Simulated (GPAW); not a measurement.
**Ti2CS2 MXene monolayer in an electric field**

Aim: the dipole that a field along the normal induces in Ti2CS2 MXene monolayer.

Method: GPAW, PAW setups; layer in a repeated cell with vacuum, relaxation of atoms and in-plane cell, in the first sound run; inputs show where later runs differ, in GPAW 26.7.0.

## 1. Set-up

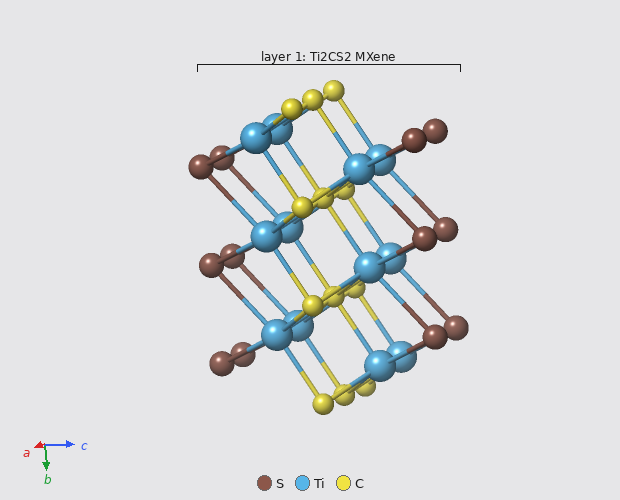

The cell as given, from the side, with the c axis across the page (sulfur brown, titanium blue, carbon yellow). 2×3×1 cells are drawn. Some periodic images of atoms are drawn too.

The cell holds 5 atoms: 2 S, 2 Ti and 1 C. Its edges and angles: a = 3.100 Å, b = 3.100 Å, c = 19.909 Å, α = 90.0°, β = 90.0°, γ = 120.0°. Vacuum lies along c.

## 2. Relaxing the atoms

Forces are removed first; all later runs use this geometry.

run.py

```python
import json
import numpy as np
from ase import Atoms
from ase.filters import FrechetCellFilter
from ase.optimize import BFGS
from gpaw import GPAW, PW

slab = Atoms(
    ['S', 'Ti', 'C', 'Ti', 'S'],
    positions=[
        [-0.00000, 1.78992, 7.00000],
        [1.55012, 0.89496, 8.73097],
        [0.00000, 0.00000, 9.95425],
        [-0.00000, 1.78992, 11.17752],
        [1.55012, 0.89496, 12.90849]],
    cell=[[3.10024, 0.0, 0.0], [-1.55012, 2.68489, 0.0], [0.0, 0.0, 19.9085]],
    pbc=[True, True, True])

slab.calc = GPAW(mode=PW(600), xc='PBE', kpts={'size': (12, 12, 1), 'gamma': True},
                 occupations={'name': 'fermi-dirac', 'width': 0.05}, nbands='160%',
                 convergence={'density': 1e-05}, maxiter=200,
                 symmetry={'tolerance': 1e-3}, txt='slab.txt')
result = {}
# The in-plane cell is free; stress needs a cell that repeats along all three vectors
path = []
opt = BFGS(FrechetCellFilter(slab, mask=[1, 1, 0, 0, 0, 1]), maxstep=0.2)
opt.attach(lambda: path.append((slab.get_potential_energy(), slab.positions.tolist(), slab.get_forces().tolist())))
result['relaxed'] = bool(opt.run(fmax=0.02, steps=45))
result['path'] = path
result['cell'] = slab.cell.tolist()
print('in-plane lattice', slab.cell.cellpar().round(4)[[0, 1, 5]])
energy = slab.get_potential_energy()
fermi = slab.calc.get_fermi_level()
v = slab.calc.get_electrostatic_potential().mean((0, 1)) - fermi
n = slab.calc.get_pseudo_density().mean((0, 1))
L = slab.cell[2, 2]
z = np.arange(len(v)) * L / len(v)
low, high = slab.positions[:, 2].min(), slab.positions[:, 2].max()
below, above = np.interp([low - 4.8, high + 4.8], z, v)
slopes = [np.interp(x, z, np.gradient(v, z)) for x in (low - 4.8, high + 4.8)]
eps = np.array([[slab.calc.get_eigenvalues(k, s) for k in range(len(slab.calc.get_ibz_k_points()))]
                for s in range(slab.calc.get_number_of_spins())]) - fermi
top, bottom = eps[eps < 0].max(), eps[eps > 0].min()
dipole = slab.get_dipole_moment()[2]
print(f'energy {energy:.4f} eV, Fermi level {fermi:.4f} eV, dipole {dipole:.5f} e A')
print(f'potential 4.8 A off the faces, from the Fermi level: lower {below:.4f} eV, upper {above:.4f} eV')
print(f'slope of the potential there: lower {slopes[0]:.5f}, upper {slopes[1]:.5f} eV/A')
print(f'nearest levels on the mesh: {top:.4f} and {bottom:.4f} eV')
print('magnetic moment', round(slab.get_magnetic_moment(), 3))
result.update(energy=energy, fermi=fermi, dipole=dipole, below=below, above=above, slopes=slopes, edges=[top, bottom],
              z=z.tolist(), v=v.tolist(), n=n.tolist(), positions=slab.positions.tolist(),
              forces=slab.get_forces(apply_constraint=False).tolist(), moments=slab.get_magnetic_moments().tolist())
json.dump(result, open('result.json', 'w'))
```

On the command line:

```sh
$ OMP_NUM_THREADS=1 OPENBLAS_NUM_THREADS=1 python run.py
```

The log of the run:

```text
Step          Energy          fmax
BFGS:    0      -35.637486        1.356703
BFGS:    1      -35.717695        1.119442
BFGS:    2      -35.833808        0.778742
BFGS:    3      -35.856092        0.637998
BFGS:    4      -35.974450        0.130411
BFGS:    5      -35.976236        0.056143
BFGS:    6      -35.976674        0.046536
BFGS:    7      -35.977394        0.040041
BFGS:    8      -35.977763        0.018902
in-plane lattice [  3.1973   3.1973 120.    ]
energy -35.9748 eV, Fermi level -0.5057 eV, dipole -0.00012 e A
potential 4.8 A off the faces, from the Fermi level: lower 6.1590 eV, upper 6.1596 eV
slope of the potential there: lower -0.00015, upper -0.00011 eV/A
nearest levels on the mesh: -0.0895 and 0.1144 eV
magnetic moment 0.0
```

Elapsed: 16 min, on 1 thread of Intel Xeon Platinum 8259CL at 2.50GHz (Skylake/Cascade Lake), shared host; peak memory 0.4 GiB.

This step gave:

```yaml
dipole_along_the_normal: -1.23e-4 e·Å
levels_nearest_the_fermi_level_on_the_mesh: -0.08955, 0.1144 eV from the Fermi level
```

The electrostatic potential energy of an electron (without an applied field's), less the Fermi level, planar mean oscillates, so the rows of the table below give means over windows of 1.49 Å about each position, cut where the curve ends. Its maxima inside the range that stand out by 2 % of the span (Å: eV): 8.0: -4.35, 9.5: -5.63, 10.5: -5.63, 11.9: -4.35. Its minima: 7.2: -17.9, 8.7: -16.1, 10.0: -10.4, 11.2: -16.1, 12.7: -17.9.

The electrostatic potential energy of an electron (without an applied field's), less the Fermi level, planar mean by z; means over each step:

```csv
z (Å),"electrostatic potential energy of an electron (without an applied field's), less the Fermi level, planar mean (eV)"
0.74,6.16
2.23,6.16
3.72,6.16
5.21,5.95
6.70,-5.55
8.19,-9.78
9.68,-8.21
11.17,-10.5
12.66,-9.30
14.15,4.99
15.64,6.15
17.13,6.16
18.62,6.16
```

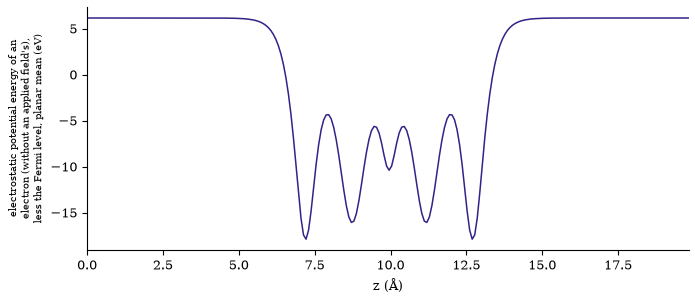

Electrostatic potential energy of an electron (without an applied field's), less the Fermi level, planar mean, plotted against z.

Pseudo valence density, planar mean against z:

```csv
z (Å),"pseudo valence density, planar mean (e/Å³)"
4,1.1e-4
5,0.00262
6,0.0659
7,0.405
8,0.446
9,1.07
10,0.496
11,1.21
12,0.434
13,0.406
14,0.0500
15,0.00199
16,8.5e-5
```

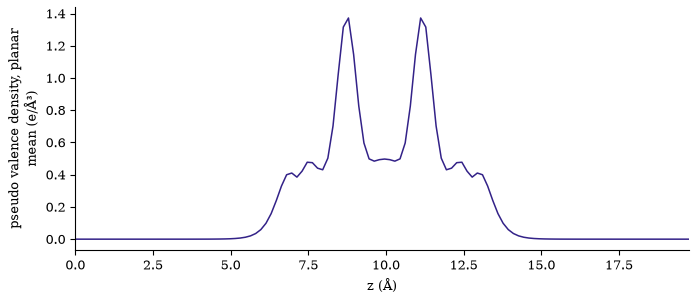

Pseudo valence density, planar mean, plotted against z.

The relaxation lowered the energy of the cell by 0.346 eV (energies extrapolated to zero smearing; the optimiser's log prints free energies). The largest force left on a free atom is 0.019 eV/Å.

## 3. Plane waves, PBE

The work function is the vacuum plateau of the electrostatic potential less the Fermi level; a dipole layer lets the two faces have plateaus of their own.

This step: GPAW, PAW setups; slab in vacuum (GPAW 26.7.0).

The cell differs from the one that the last finished run ended in (c 19.909 → 19.525 Å).

run.py, as its differences from that of step 2:

```diff
@@ -3,4 +3,2 @@
 from ase import Atoms
-from ase.filters import FrechetCellFilter
-from ase.optimize import BFGS
 from gpaw import GPAW, PW
@@ -10,23 +8,16 @@
     positions=[
-        [-0.00000, 1.78992, 7.00000],
-        [1.55012, 0.89496, 8.73097],
-        [0.00000, 0.00000, 9.95425],
-        [-0.00000, 1.78992, 11.17752],
-        [1.55012, 0.89496, 12.90849]],
-    cell=[[3.10024, 0.0, 0.0], [-1.55012, 2.68489, 0.0], [0.0, 0.0, 19.9085]],
-    pbc=[True, True, True])
+        [-0.00000, 1.84597, 7.00000],
+        [1.59866, 0.92298, 8.54444],
+        [0.00000, 0.00000, 9.76272],
+        [-0.00000, 1.84597, 10.98098],
+        [1.59866, 0.92298, 12.52542]],
+    cell=[[3.19732, -0.0, 0.0], [-1.59866, 2.76896, 0.0], [0.0, 0.0, 19.5254]],
+    pbc=[True, True, False])
 
-slab.calc = GPAW(mode=PW(600), xc='PBE', kpts={'size': (12, 12, 1), 'gamma': True},
+slab.calc = GPAW(mode=PW(500), xc='PBE', kpts={'size': (12, 12, 1), 'gamma': True},
                  occupations={'name': 'fermi-dirac', 'width': 0.05}, nbands='160%',
                  convergence={'density': 1e-05}, maxiter=200,
+                 poissonsolver={'dipolelayer': 'xy'},
                  symmetry={'tolerance': 1e-3}, txt='slab.txt')
 result = {}
-# The in-plane cell is free; stress needs a cell that repeats along all three vectors
-path = []
-opt = BFGS(FrechetCellFilter(slab, mask=[1, 1, 0, 0, 0, 1]), maxstep=0.2)
-opt.attach(lambda: path.append((slab.get_potential_energy(), slab.positions.tolist(), slab.get_forces().tolist())))
-result['relaxed'] = bool(opt.run(fmax=0.02, steps=45))
-result['path'] = path
-result['cell'] = slab.cell.tolist()
-print('in-plane lattice', slab.cell.cellpar().round(4)[[0, 1, 5]])
 energy = slab.get_potential_energy()
```

The log of the run:

```text
energy -35.9198 eV, Fermi level -0.3950 eV, dipole 0.00034 e A
potential 4.8 A off the faces, from the Fermi level: lower 6.1633 eV, upper 6.1565 eV
slope of the potential there: lower -0.00004, upper 0.00004 eV/A
nearest levels on the mesh: -0.0895 and 0.1143 eV
magnetic moment 0.0
```

The job ended after 2.1 min (1 thread; peak memory 0.25 GiB).

Numbers from this step:

```
dipole along the normal                    : 3.45e-4 e·Å
levels nearest the Fermi level on the mesh : -0.08952, 0.1143 eV from the Fermi level
upper work function                        : 6.156 eV
lower work function                        : 6.163 eV
```

The electrostatic potential energy of an electron (without an applied field's), less the Fermi level, planar mean oscillates, so the rows of the table below give means over windows of 1.58 Å about each position, cut where the curve ends. Its maxima inside the range that stand out by 2 % of the span (Å: eV): 7.7: -4.31, 9.3: -5.59, 10.2: -5.60, 11.8: -4.31. Its minima: 7.0: -17.8, 8.6: -16.1, 9.8: -10.4, 11.0: -16.1, 12.6: -17.8.

The electrostatic potential energy of an electron (without an applied field's), less the Fermi level, planar mean by z; means over each step:

```csv
z (Å),"electrostatic potential energy of an electron (without an applied field's), less the Fermi level, planar mean (eV)"
0.79,6.16
2.37,6.16
3.95,6.16
5.53,5.01
7.11,-9.09
8.69,-10.3
10.27,-9.77
11.85,-10.3
13.43,0.271
15.01,6.11
16.59,6.16
18.17,6.16
```

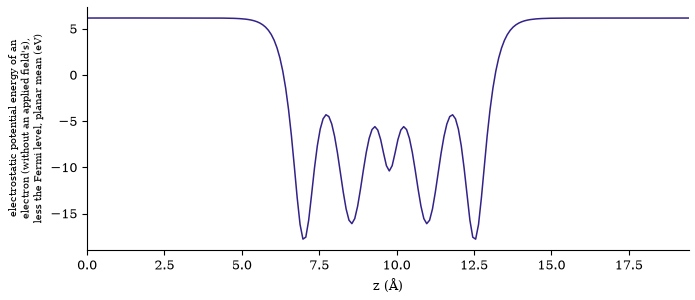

Electrostatic potential energy of an electron (without an applied field's), less the Fermi level, planar mean against z.

Pseudo valence density, planar mean against z:

```csv
z (Å),"pseudo valence density, planar mean (e/Å³)"
3,9.3e-6
4,2.1e-4
5,0.00484
6,0.118
7,0.401
8,0.563
9,0.738
10,0.489
11,1.36
12,0.457
13,0.366
14,0.0271
15,0.00109
16,4.6e-5
```

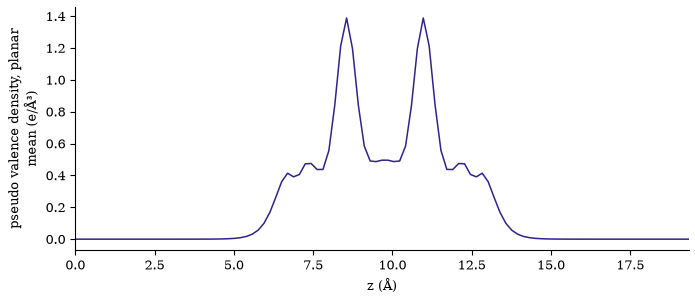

Pseudo valence density, planar mean against z.

The potential is flat to 4.4e-5 eV/Å where it is read, so the vacuum is wide enough.

## 4. Field on

A uniform field along the normal polarises the slab; the atoms stay fixed, so this is the electronic response alone.

run.py, as its differences from that of step 3:

```diff
@@ -4,2 +4,3 @@
 from gpaw import GPAW, PW
+from gpaw.external import ConstantElectricField
 
@@ -20,2 +21,3 @@
                  poissonsolver={'dipolelayer': 'xy'},
+                 external=ConstantElectricField(-0.2, [0, 0, 1]),
                  symmetry={'tolerance': 1e-3}, txt='slab.txt')
```

The log of the run:

```text
energy -35.9271 eV, Fermi level -0.3959 eV, dipole -0.07341 e A
potential 4.8 A off the faces, from the Fermi level: lower 5.4114 eV, upper 6.9119 eV
slope of the potential there: lower -0.00009, upper 0.00001 eV/A
nearest levels on the mesh: -0.0896 and 0.1143 eV
magnetic moment 0.0
```

The job ended after 9.1 min (1 thread; peak memory 0.5 GiB).

This step gave:

```
dipole along the normal                                         : -0.07341 e·Å
levels nearest the Fermi level on the mesh                      : -0.08955, 0.1143 eV from the Fermi level
potential below the slab, the applied field's own ramp left out : 5.411 eV from the Fermi level
potential above the slab, the applied field's own ramp left out : 6.912 eV from the Fermi level
```

The electrostatic potential energy of an electron (without an applied field's), less the Fermi level, planar mean oscillates, so the rows of the table below give means over windows of 1.58 Å about each position, cut where the curve ends. Its maxima inside the range that stand out by 2 % of the span (Å: eV): 7.7: -4.71, 9.3: -5.69, 10.2: -5.50, 11.8: -3.91, 18.2: 6.91. Its minima: 7.0: -18.3, 8.6: -16.3, 9.8: -10.4, 11.0: -15.9, 12.6: -17.2.

The electrostatic potential energy of an electron (without an applied field's), less the Fermi level, planar mean by z; means over each step:

```csv
z (Å),"electrostatic potential energy of an electron (without an applied field's), less the Fermi level, planar mean (eV)"
0.79,5.50
2.37,5.41
3.95,5.40
5.53,4.29
7.11,-9.61
8.69,-10.6
10.27,-9.67
11.85,-9.90
13.43,0.946
15.01,6.86
16.59,6.91
18.17,6.91
```

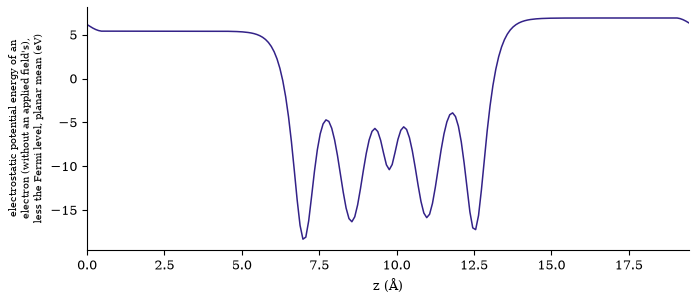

Electrostatic potential energy of an electron (without an applied field's), less the Fermi level, planar mean, plotted against z.

The dipole is now -0.0734 e Å, against 3.4e-4 in the run without a field.

## 5. In a field

run.py, as its differences from that of step 4:

```diff
@@ -21,3 +21,3 @@
                  poissonsolver={'dipolelayer': 'xy'},
-                 external=ConstantElectricField(-0.2, [0, 0, 1]),
+                 external=ConstantElectricField(-0.1, [0, 0, 1]),
                  symmetry={'tolerance': 1e-3}, txt='slab.txt')
```

The log of the run:

```text
energy -35.9216 eV, Fermi level -0.3952 eV, dipole -0.03670 e A
potential 4.8 A off the faces, from the Fermi level: lower 5.7853 eV, upper 6.5355 eV
slope of the potential there: lower -0.00007, upper 0.00002 eV/A
nearest levels on the mesh: -0.0895 and 0.1143 eV
magnetic moment 0.0
```

Wall time 6.6 min (1 thread); peak memory 0.5 GiB.

Numbers from this step:

```
dipole along the normal                                         : -0.03670 e·Å
levels nearest the Fermi level on the mesh                      : -0.08953, 0.1143 eV from the Fermi level
potential below the slab, the applied field's own ramp left out : 5.785 eV from the Fermi level
potential above the slab, the applied field's own ramp left out : 6.535 eV from the Fermi level
```

The electrostatic potential energy of an electron (without an applied field's), less the Fermi level, planar mean oscillates, so the rows of the table below give means over windows of 1.58 Å about each position, cut where the curve ends. Its maxima inside the range that stand out by 2 % of the span (Å: eV): 7.7: -4.51, 9.3: -5.64, 10.2: -5.55, 11.8: -4.11. Its minima: 7.0: -18.0, 8.6: -16.2, 9.8: -10.4, 11.0: -16.0, 12.6: -17.5.

Table of electrostatic potential energy of an electron (without an applied field's), less the Fermi level, planar mean by z; means over each step:

```csv
z (Å),"electrostatic potential energy of an electron (without an applied field's), less the Fermi level, planar mean (eV)"
0.79,5.83
2.37,5.79
3.95,5.78
5.53,4.65
7.11,-9.35
8.69,-10.4
10.27,-9.72
11.85,-10.1
13.43,0.610
15.01,6.49
16.59,6.54
18.17,6.54
```

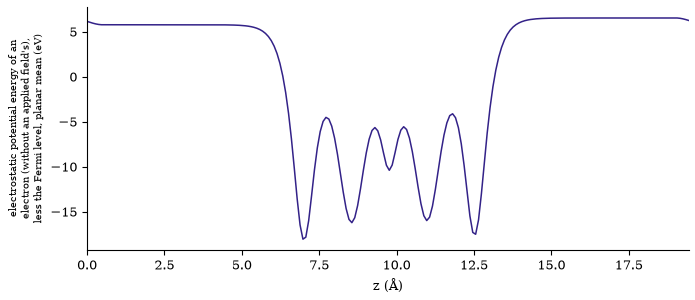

Electrostatic potential energy of an electron (without an applied field's), less the Fermi level, planar mean, plotted against z.

The dipole is now -0.0367 e Å, against 3.4e-4 in the run without a field.

## 6. Field on

run.py, as its differences from that of step 5:

```diff
@@ -21,3 +21,3 @@
                  poissonsolver={'dipolelayer': 'xy'},
-                 external=ConstantElectricField(-0.1, [0, 0, 1]),
+                 external=ConstantElectricField(-0.05, [0, 0, 1]),
                  symmetry={'tolerance': 1e-3}, txt='slab.txt')
```

The log of the run:

```text
energy -35.9202 eV, Fermi level -0.3951 eV, dipole -0.01835 e A
potential 4.8 A off the faces, from the Fermi level: lower 5.9725 eV, upper 6.3476 eV
slope of the potential there: lower -0.00005, upper 0.00003 eV/A
nearest levels on the mesh: -0.0895 and 0.1143 eV
magnetic moment 0.0
```

Wall time 7.4 min (1 thread); peak memory 0.5 GiB.

## 7. In a field

run.py, as its differences from that of step 6:

```diff
@@ -21,3 +21,3 @@
                  poissonsolver={'dipolelayer': 'xy'},
-                 external=ConstantElectricField(-0.05, [0, 0, 1]),
+                 external=ConstantElectricField(0.05, [0, 0, 1]),
                  symmetry={'tolerance': 1e-3}, txt='slab.txt')
```

The log of the run:

```text
energy -35.9202 eV, Fermi level -0.3951 eV, dipole 0.01835 e A
potential 4.8 A off the faces, from the Fermi level: lower 6.3476 eV, upper 5.9725 eV
slope of the potential there: lower -0.00003, upper 0.00005 eV/A
nearest levels on the mesh: -0.0895 and 0.1143 eV
magnetic moment 0.0
```

Wall time 6.9 min (1 thread); peak memory 0.5 GiB.

## 8. Field on

run.py, as its differences from that of step 7:

```diff
@@ -21,3 +21,3 @@
                  poissonsolver={'dipolelayer': 'xy'},
-                 external=ConstantElectricField(0.05, [0, 0, 1]),
+                 external=ConstantElectricField(0.1, [0, 0, 1]),
                  symmetry={'tolerance': 1e-3}, txt='slab.txt')
```

The log of the run:

```text
energy -35.9216 eV, Fermi level -0.3952 eV, dipole 0.03670 e A
potential 4.8 A off the faces, from the Fermi level: lower 6.5354 eV, upper 5.7853 eV
slope of the potential there: lower -0.00002, upper 0.00007 eV/A
nearest levels on the mesh: -0.0895 and 0.1143 eV
magnetic moment 0.0
```

The job ended after 7.7 min (1 thread; peak memory 0.5 GiB).

The electrostatic potential energy of an electron (without an applied field's), less the Fermi level, planar mean oscillates, so the rows of the table below give means over windows of 1.58 Å about each position, cut where the curve ends. Its maxima inside the range that stand out by 2 % of the span (Å: eV): 7.7: -4.11, 9.3: -5.55, 10.2: -5.64, 11.8: -4.51. Its minima: 7.0: -17.5, 8.6: -16.0, 9.8: -10.4, 11.0: -16.2, 12.6: -18.0.

Electrostatic potential energy of an electron (without an applied field's), less the Fermi level, planar mean against z; means over each step:

```csv
z (Å),"electrostatic potential energy of an electron (without an applied field's), less the Fermi level, planar mean (eV)"
0.79,6.49
2.37,6.54
3.95,6.53
5.53,5.37
7.11,-8.84
8.69,-10.2
10.27,-9.82
11.85,-10.5
13.43,-0.0618
15.01,5.74
16.59,5.79
18.17,5.79
```

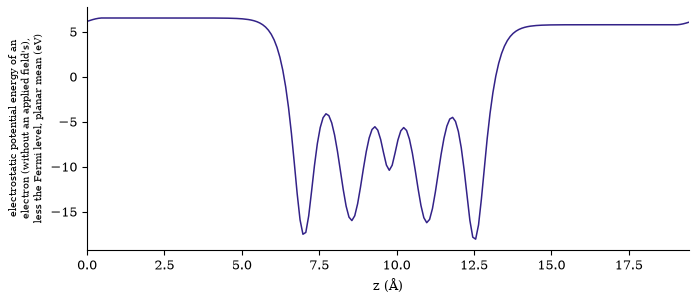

Electrostatic potential energy of an electron (without an applied field's), less the Fermi level, planar mean, plotted against z.

The dipole is now 0.0367 e Å, against 3.4e-4 in the run without a field.

## 9. Field on

run.py, as its differences from that of step 8:

```diff
@@ -21,3 +21,3 @@
                  poissonsolver={'dipolelayer': 'xy'},
-                 external=ConstantElectricField(0.1, [0, 0, 1]),
+                 external=ConstantElectricField(0.2, [0, 0, 1]),
                  symmetry={'tolerance': 1e-3}, txt='slab.txt')
```

The log of the run:

```text
energy -35.9271 eV, Fermi level -0.3959 eV, dipole 0.07341 e A
potential 4.8 A off the faces, from the Fermi level: lower 6.9119 eV, upper 5.4115 eV
slope of the potential there: lower -0.00001, upper 0.00009 eV/A
nearest levels on the mesh: -0.0896 and 0.1143 eV
magnetic moment 0.0
```

Elapsed: 8.6 min, on 1 thread; peak memory 0.5 GiB.

The dipole is now 0.0734 e Å, against 3.4e-4 in the run without a field.

(Part 1 of 2 ends here.)

[Logs are printed without paths, hosts, clocks, repeated set-up lines and the standing remarks that a program may print on its own settings, such as how far it seeks lower states.]

[Hosts, paths, dates, database ids (printed as entryN), source tags and the programs' standing remarks are cut or masked in the printed files.]
